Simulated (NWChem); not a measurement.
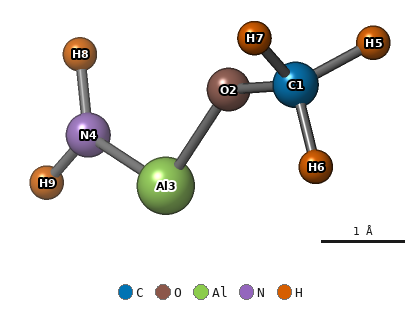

Figure 1. The structure (ball-and-stick view, seen at a tilt; atoms are numbered from 1 in the order of the input). Sticks mark near contacts. Bond lengths as drawn: Al–N 1.77 Å, Al–O 1.69 Å, C–H 1.10 Å, C–O 1.39 Å and H–N 1.01 Å.

## Energy and gradient calculation, with input and output: CH$_{5}$AlNO (part 1 of 3)

- system: CH$_{5}$AlNO, multiplicity 2
- method: HF/def2-SVP, UHF (NWChem 7.3.0)

The geometry comes from this level: PBE0-D4/def2-TZVP.

## Log
```
============================== echo of input deck ==============================
echo
start a
title "CH5AlNO"
memory 2200 mb
charge 0

geometry noautosym nocenter noautoz
 C      0.951800     1.432000    -0.768100
 O      0.148900     0.385500    -0.319400
 Al     0.117600    -0.743200     0.940200
 N     -1.253200    -1.862800     0.947100
 H      1.286800     1.238600    -1.793100
 H      1.843000     1.579300    -0.145200
 H      0.385600     2.369900    -0.771600
 H     -1.991700    -1.860900     0.260300
 H     -1.400400    -2.584600     1.632500
end

basis "ao basis" spherical bse
 * library def2-SVP
end

scf
 nopen 1
 uhf
 thresh 1e-08
 maxiter 80
 print medium
end

task scf gradient
================================================================================

             Northwest Computational Chemistry Package (NWChem) 7.3.0
             --------------------------------------------------------

           Job information
           ---------------

    nwchem branch   = 7.3.0
    use scalapack   = T
    input           = a.nw
    prefix          = a.
    data base       = ./a.db
    status          = startup
    nproc           =        1

           Memory information
           ------------------

    heap     =     72089594 doubles =      550.0 Mbytes
    stack    =     72089599 doubles =      550.0 Mbytes
    global   =    144179200 doubles =     1100.0 Mbytes (distinct from heap & stack)
    total    =    288358393 doubles =     2200.0 Mbytes
    verify   = yes
    hardfail = no

           Directory information
           ---------------------

  0 permanent = .
  0 scratch   = .

                                NWChem Input Module
                                -------------------

                                      CH5AlNO
                                      -------

 Scaling coordinates for geometry "geometry" by  1.889725989
 (inverse scale =  0.529177249)

                             Geometry "geometry" -> ""
                             -------------------------

 Output coordinates in angstroms (scale by  1.889725989 to convert to a.u.)

  No.       Tag          Charge          X              Y              Z
 ---- ---------------- ---------- -------------- -------------- --------------
    1 C                    6.0000     0.95180000     1.43200000    -0.76810000
    2 O                    8.0000     0.14890000     0.38550000    -0.31940000
    3 Al                  13.0000     0.11760000    -0.74320000     0.94020000
    4 N                    7.0000    -1.25320000    -1.86280000     0.94710000
    5 H                    1.0000     1.28680000     1.23860000    -1.79310000
    6 H                    1.0000     1.84300000     1.57930000    -0.14520000
    7 H                    1.0000     0.38560000     2.36990000    -0.77160000
    8 H                    1.0000    -1.99170000    -1.86090000     0.26030000
    9 H                    1.0000    -1.40040000    -2.58460000     1.63250000

      Atomic Mass
      -----------

      C                 12.000000
      O                 15.994910
      Al                26.981540
      N                 14.003070
      H                  1.007825

 Effective nuclear repulsion energy (a.u.)     149.1840107747

            Nuclear Dipole moment (a.u.)
            ----------------------------
        X                 Y               Z
 ---------------- ---------------- ----------------
    -0.4125271833   -19.4318633680    20.5439671122

            XYZ format geometry
            -------------------
     9
 geometry
 C                     0.95180000     1.43200000    -0.76810000
 O                     0.14890000     0.38550000    -0.31940000
 Al                    0.11760000    -0.74320000     0.94020000
 N                    -1.25320000    -1.86280000     0.94710000
 H                     1.28680000     1.23860000    -1.79310000
 H                     1.84300000     1.57930000    -0.14520000
 H                     0.38560000     2.36990000    -0.77160000
 H                    -1.99170000    -1.86090000     0.26030000
 H                    -1.40040000    -2.58460000     1.63250000

 ==============================================================================
                                internuclear distances
 ------------------------------------------------------------------------------
       center one      |      center two      | atomic units |  angstroms
 ------------------------------------------------------------------------------
    2 O                |   1 C                |     2.63286  |     1.39325
    3 Al               |   2 O                |     3.19667  |     1.69161
    4 N                |   3 Al               |     3.34468  |     1.76993
    5 H                |   1 C                |     2.07031  |     1.09556
    6 H                |   1 C                |     2.07349  |     1.09724
    7 H                |   1 C                |     2.07031  |     1.09556
    8 H                |   4 N                |     1.90580  |     1.00850
    9 H                |   4 N                |     1.90144  |     1.00620
 ------------------------------------------------------------------------------
                         number of included internuclear distances:          8
 ==============================================================================

 ==============================================================================
                                 internuclear angles
 ------------------------------------------------------------------------------
        center 1       |       center 2       |       center 3       |  degrees
 ------------------------------------------------------------------------------
    2 O                |   1 C                |   5 H                |   110.18
    2 O                |   1 C                |   6 H                |   112.71
    2 O                |   1 C                |   7 H                |   110.26
    5 H                |   1 C                |   6 H                |   107.85
    5 H                |   1 C                |   7 H                |   107.83
    6 H                |   1 C                |   7 H                |   107.86
    1 C                |   2 O                |   3 Al               |   138.73
    2 O                |   3 Al               |   4 N                |   116.06
    3 Al               |   4 N                |   8 H                |   124.28
    3 Al               |   4 N                |   9 H                |   124.73
    8 H                |   4 N                |   9 H                |   110.98
 ------------------------------------------------------------------------------
                            number of included internuclear angles:         11
 ==============================================================================

 Summary of "ao basis" -> "" (spherical)
 ------------------------------------------------------------------------------
       Tag                 Description            Shells   Functions and Types
 ---------------- ------------------------------  ------  ---------------------
 *                          def2-SVP                  on all atoms

                      Basis "ao basis" -> "ao basis" (spherical)
                      -----
  [basis functions not shown]

 Summary of "ao basis" -> "ao basis" (spherical)
 ------------------------------------------------------------------------------
       Tag                 Description            Shells   Functions and Types
 ---------------- ------------------------------  ------  ---------------------
 C                          def2-SVP                 6       14   3s2p1d
 O                          def2-SVP                 6       14   3s2p1d
 Al                         def2-SVP                 8       18   4s3p1d
 N                          def2-SVP                 6       14   3s2p1d
 H                          def2-SVP                 3        5   2s1p

                                 NWChem SCF Module
                                 -----------------

                                      CH5AlNO

  ao basis        = "ao basis"
  functions       =    85
  atoms           =     9
  alpha electrons =    20
  beta  electrons =    19
  charge          =   0.00
  wavefunction    = UHF
  input vectors   = atomic
  output vectors  = ./a.movecs
  use symmetry    = F
  symmetry adapt  = F

 Summary of "ao basis" -> "ao basis" (spherical)
 ------------------------------------------------------------------------------
       Tag                 Description            Shells   Functions and Types
 ---------------- ------------------------------  ------  ---------------------
 C                          def2-SVP                 6       14   3s2p1d
 O                          def2-SVP                 6       14   3s2p1d
 Al                         def2-SVP                 8       18   4s3p1d
 N                          def2-SVP                 6       14   3s2p1d
 H                          def2-SVP                 3        5   2s1p

 Forming initial guess at       0.0s

      Superposition of Atomic Density Guess
      -------------------------------------

 Sum of atomic energies:        -410.84795824

      Non-variational initial energy
      ------------------------------

 Total energy =    -412.414847
 1-e energy   =    -861.978628
 2-e energy   =     300.379770
 HOMO         =      -0.162774
 LUMO         =       0.049914

 Starting SCF solution at       0.2s

 ----------------------------------------------
         Quadratically convergent UHF

 Convergence threshold     :          1.000E-08
 Maximum no. of iterations :           80
 Integral*density screening:          1.000E-10
 ----------------------------------------------

              iter       energy          gnorm     gmax       time
             ----- ------------------- --------- --------- --------
                 1     -411.7383025293  8.79D-01  1.44D-01      0.7
                 2     -411.8304041168  2.55D-01  5.72D-02      1.6
                 3     -411.8479766596  1.53D-02  3.28D-03      3.3
                 4     -411.8480427209  1.06D-04  2.13D-05      6.0
                 5     -411.8480427268  8.00D-09  1.91D-09     11.1

       Final UHF  results
       ------------------

         Total SCF energy =   -411.848042726817
      One electron energy =   -866.191988568599
      Two electron energy =    305.159935067131
 Nuclear repulsion energy =    149.184010774650

                       Sz =      0.5000
                 Sz(Sz+1) =      0.7500
                      S^2 =      0.7526

        Time for solution =     10.9s

          Final alpha eigenvalues
          -----------------------

              1
    1  -58.4489
    2  -20.5128
    3  -15.5165
    4  -11.2718
    5   -4.8840
    6   -3.2032
    7   -3.1995
    8   -3.1978
    9   -1.2961
   10   -1.0827
   11   -0.8953
   12   -0.6491
   13   -0.6307
   14   -0.6076
   15   -0.6036
   16   -0.5613
   17   -0.4537
   18   -0.4356
   19   -0.3871
   20   -0.3023
   21    0.0957
   22    0.1500
   23    0.1691
   24    0.2179
   25    0.2499
   26    0.2641
   27    0.2768
   28    0.2817
   29    0.3049
   30    0.3821

          Final beta eigenvalues
          ----------------------

              1
    1  -58.4439
    2  -20.5097
    3  -15.5139
    4  -11.2719
    5   -4.8745
    6   -3.1954
    7   -3.1947
    8   -3.1895
    9   -1.2888
   10   -1.0774
   11   -0.8931
   12   -0.6396
   13   -0.6253
   14   -0.6077
   15   -0.5998
   16   -0.5439
   17   -0.4395
   18   -0.4347
   19   -0.3893
   20    0.0463
   21    0.1377
   22    0.1753
   23    0.1854
   24    0.2302
   25    0.2566
   26    0.2726
   27    0.2774
   28    0.3000
   29    0.3428
   30    0.3870

                    UHF Final Alpha Molecular Orbital Analysis
                    ------------------------------------------

 Vector    9  Occ=1.000000D+00  E=-1.296078D+00
              MO Center=  3.0D-01,  5.3D-01, -3.4D-01, r^2= 6.3D-01
   Bfn.  Coefficient  Atom+Function         Bfn.  Coefficient  Atom+Function
  ----- ------------  ---------------      ----- ------------  ---------------
    16      0.532215  2 O  s                 17      0.387037  2 O  s
    15      0.272034  2 O  s                  2      0.192219  1 C  s

 Vector   10  Occ=1.000000D+00  E=-1.082675D+00
              MO Center= -1.3D+00, -1.9D+00,  9.5D-01, r^2= 7.6D-01
   Bfn.  Coefficient  Atom+Function         Bfn.  Coefficient  Atom+Function
  ----- ------------  ---------------      ----- ------------  ---------------
    48      0.515139  4 N  s                 49      0.266587  4 N  s
    47      0.265194  4 N  s                 81      0.198636  9 H  s
    76      0.195938  8 H  s
```

The NWChem run behind this (9 atoms in its input) took 15 s of wall time on one thread of Intel Xeon Platinum 8252C (Skylake/Cascade Lake). The command was `nwchem a.nw > a.out`. The host was shared, so the time is rough.
